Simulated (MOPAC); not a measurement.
# SiPH4Cl+ (SMILES [PH2+][SiH2]Cl): PM6-DH+

Aim: the electrostatic solvation energy at fixed shape (COSMO, chloroform) of SiPH4Cl+ at PM6-DH+, from 2 runs. 

The calculation is run with MOPAC 23.2.5.

3 further runs of the same task are left out: 2 that didn't finish, 1 set aside as unsound or not needed.

**1. The molecule**

The species is SiPH4Cl+ (7 atoms), meant as a doublet with charge +1. SMILES: `[PH2+][SiH2]Cl`. The coordinates come from a GFN2-xTB relaxation. This is one conformer, not always the lowest.

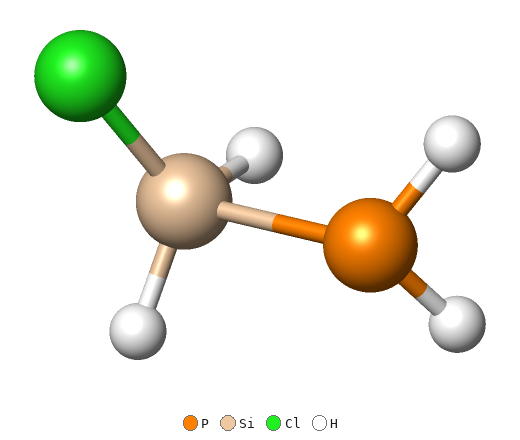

The structure, seen from a chosen angle (phosphorus orange, silicon light orange, chlorine green, hydrogen white).

**2. The charge distribution at PM6-DH+**

mol.mop

```
PM6-DH+ PL MULLIK ENPART DOUBLET CHARGE=1 1SCF ITRY=80 LOCALIZE AUX(PRECISION=6) T=10M THREADS=1


P
Si 1 r2
Cl 2 r3 1 a3
H 1 r4 2 a4 3 d4
H 1 r5 4 a5 2 d5
H 2 r6 3 a6 1 d6
H 2 r7 6 a7 3 d7

r2 2.422418
r3 1.960537
a3 108.015930
r4 1.391203
a4 116.899610
d4 -62.180110
r5 1.390753
a5 97.627330
d5 120.662120
r6 1.455566
a6 118.501890
d6 109.123660
r7 1.461663
a7 115.492840
d7 -145.350410
```

Started as:

```console
$ mopac mol.mop
```

mol.out:

```text
MOPAC v23.2.5
PM6-DH+ CALCULATION RESULTS
[...]
           Empirical Formula: H4 P Si Cl  =     7 atoms
      MOLECULAR POINT GROUP   :   C1
[...]
          *                 WARNING                   *
          *                                           *
[...]
          *              END OF WARNING               *
          *                                           *
[...]
     SCF FIELD WAS ACHIEVED
[...]
          FINAL HEAT OF FORMATION =         87.21791 KCAL/MOL =     364.91976 KJ/MOL
          COSMO AREA              =        122.91 SQUARE ANGSTROMS
          COSMO VOLUME            =        112.69 CUBIC ANGSTROMS
          IONIZATION POTENTIAL    =         15.391940 EV
          ALPHA SOMO LUMO (EV)    =        -15.392 -5.747
          BETA  SOMO LUMO (EV)    =        -15.832 -7.556
          NO. OF ALPHA ELECTRONS  =         10
          NO. OF BETA  ELECTRONS  =          9
          MOLECULAR WEIGHT        =         98.5439         POINT GROUP:  C1
[...]
                             CARTESIAN COORDINATES
   1    P        0.000000000     0.000000000     0.000000000
   2   Si        2.422418000     0.000000000     0.000000000
   3   Cl        3.028775639     1.864412975     0.000000000
   4    H       -0.629420080     0.579015514     1.097277169
   5    H       -0.543396488    -1.273936356     0.126492387
   6    H        2.606112526    -0.790131255    -1.208561666
   7    H        2.560653154    -0.732274512     1.257427456
           Empirical Formula: H4 P Si Cl  =     7 atoms
      MOLECULAR POINT GROUP   :   C1
[...]
              NET ATOMIC CHARGES AND DIPOLE CONTRIBUTIONS
  ATOM NO.   TYPE          CHARGE      No. of ELECS.   s-Pop       p-Pop       d-Pop
    1          P           0.328434        4.6716     1.49715     3.16173     0.01269
    2         Si           0.575650        3.4244     1.15791     1.63566     0.63078
    3         Cl          -0.058405        7.0584     1.99407     5.06166     0.00268
    4          H           0.084799        0.9152     0.91520
    5          H           0.088854        0.9111     0.91115
    6          H          -0.013546        1.0135     1.01355
    7          H          -0.005785        1.0058     1.00579
 DIPOLE           X         Y         Z       TOTAL
 POINT-CHG.    -3.627    -3.872     0.482     5.327
 HYBRID        -0.426     0.478     0.276     0.697
 SUM           -4.053    -3.394     0.758     5.340
[...]
                    (S**2)  =    0.752589
[...]
 * JOB ENDED NORMALLY *
[...]
```

Run time: 0.04 s. Hardware: 1 thread of Arm Neoverse N1, shared host.

Atomic charges (e):

| atom | program's own | Mulliken |
| --- | --- | --- |
| P1 | +0.328 | +0.483 |
| Si2 | +0.576 | +0.698 |
| Cl3 | -0.058 | -0.184 |
| H4 | +0.085 | +0.015 |
| H5 | +0.089 | +0.016 |
| H6 | -0.014 | -0.015 |
| H7 | -0.006 | -0.012 |

**3. Energy and one-electron properties at PM6-DH+ (COSMO chloroform)**

input.mop

```
PM6-DH+ EPS=4.71 PL CHARGE=1 ENPART LOCALIZE ITRY=80 DOUBLET MULLIK 1SCF AUX(PRECISION=9) THREADS=1
ClH4PSi properties
[PH2+][SiH2]Cl
P
Si 1 r2
Cl 2 r3 1 a3
H 1 r4 2 a4 3 d4
H 1 r5 4 a5 2 d5
H 2 r6 3 a6 1 d6
H 2 r7 6 a7 3 d7

r2 2.422418
r3 1.960537
a3 108.015930
r4 1.391203
a4 116.899610
d4 -62.180110
r5 1.390753
a5 97.627330
d5 120.662120
r6 1.455566
a6 118.501890
d6 109.123660
r7 1.461663
a7 115.492840
d7 -145.350410
```

Started as:

```console
$ mopac input.mop
```

input.out:

```text
MOPAC v23.2.5
PM6-DH+ CALCULATION RESULTS
[...]
           Empirical Formula: H4 P Si Cl  =     7 atoms
      MOLECULAR POINT GROUP   :   C1
[...]
          *                 WARNING                   *
          *                                           *
[...]
          *              END OF WARNING               *
          *                                           *
[...]
     SCF FIELD WAS ACHIEVED
[...]
          FINAL HEAT OF FORMATION =         42.56415 KCAL/MOL =     178.08840 KJ/MOL
          VAN DER WAALS AREA      =        122.91 SQUARE ANGSTROMS
          DIELECTRIC ENERGY       =         -1.98263 EV
          COSMO AREA              =        122.91 SQUARE ANGSTROMS
          COSMO VOLUME            =        112.69 CUBIC ANGSTROMS
          IONIZATION POTENTIAL    =         11.665024 EV
          ALPHA SOMO LUMO (EV)    =        -11.665 -2.484
          BETA  SOMO LUMO (EV)    =        -12.650 -3.755
          NO. OF ALPHA ELECTRONS  =         10
          NO. OF BETA  ELECTRONS  =          9
          MOLECULAR WEIGHT        =         98.5439         POINT GROUP:  C1
[...]
                             CARTESIAN COORDINATES
   1    P        0.000000000     0.000000000     0.000000000
   2   Si        2.422418000     0.000000000     0.000000000
   3   Cl        3.028775639     1.864412975     0.000000000
   4    H       -0.629420080     0.579015514     1.097277169
   5    H       -0.543396488    -1.273936356     0.126492387
   6    H        2.606112526    -0.790131255    -1.208561666
   7    H        2.560653154    -0.732274512     1.257427456
           Empirical Formula: H4 P Si Cl  =     7 atoms
      MOLECULAR POINT GROUP   :   C1
[...]
              NET ATOMIC CHARGES AND DIPOLE CONTRIBUTIONS
  ATOM NO.   TYPE          CHARGE      No. of ELECS.   s-Pop       p-Pop       d-Pop
    1          P           0.360120        4.6399     1.48475     3.14243     0.01270
    2         Si           0.610611        3.3894     1.15237     1.62001     0.61701
    3         Cl          -0.149034        7.1490     1.99343     5.15292     0.00269
    4          H           0.093995        0.9060     0.90600
    5          H           0.101772        0.8982     0.89823
    6          H          -0.018697        1.0187     1.01870
    7          H           0.001234        0.9988     0.99877
 DIPOLE           X         Y         Z       TOTAL
 POINT-CHG.    -4.578    -4.742     0.611     6.620
 HYBRID        -0.177     0.692     0.209     0.745
 SUM           -4.755    -4.050     0.820     6.299
[...]
                    (S**2)  =    0.752433
[...]
 * JOB ENDED NORMALLY *
[...]
```

Run time: 0.06 s. Hardware: 1 thread of Arm Neoverse N1, shared host.

Atomic charges (e):

| atom | program's own | Mulliken |
| --- | --- | --- |
| P1 | +0.360 | +0.512 |
| Si2 | +0.611 | +0.741 |
| Cl3 | -0.149 | -0.291 |
| H4 | +0.094 | +0.027 |
| H5 | +0.102 | +0.034 |
| H6 | -0.019 | -0.023 |
| H7 | +0.001 | -0.001 |

**4. Outcome**

Level: PM6-DH+.

| quantity | value |
| --- | --- |
| gas phase: HOMO energy (over α and β) | -15.39 eV |
| gas phase: LUMO energy (over α and β) | -7.56 eV |
| gas phase: heat of formation | 87.2 kcal/mol |
| gas phase: ⟨S²⟩ | 0.753 |
| COSMO, chloroform: HOMO energy (over α and β) | -11.66 eV |
| COSMO, chloroform: LUMO energy (over α and β) | -3.75 eV |
| COSMO, chloroform: heat of formation | 42.6 kcal/mol |
| COSMO, chloroform: ⟨S²⟩ | 0.752 |
| energy change from gas to solvent at fixed shape | -1.936 eV |

In words: The solvent model (COSMO, chloroform) lowers the energy by 1.94 eV (−45 kcal/mol) at the same shape. It holds the electrostatic part alone, without cavity or dispersion terms. Mulliken charges (gas phase) run from -0.18 on Cl3 to +0.70 on Si2. Mulliken charges (COSMO, chloroform) run from -0.29 on Cl3 to +0.74 on Si2.
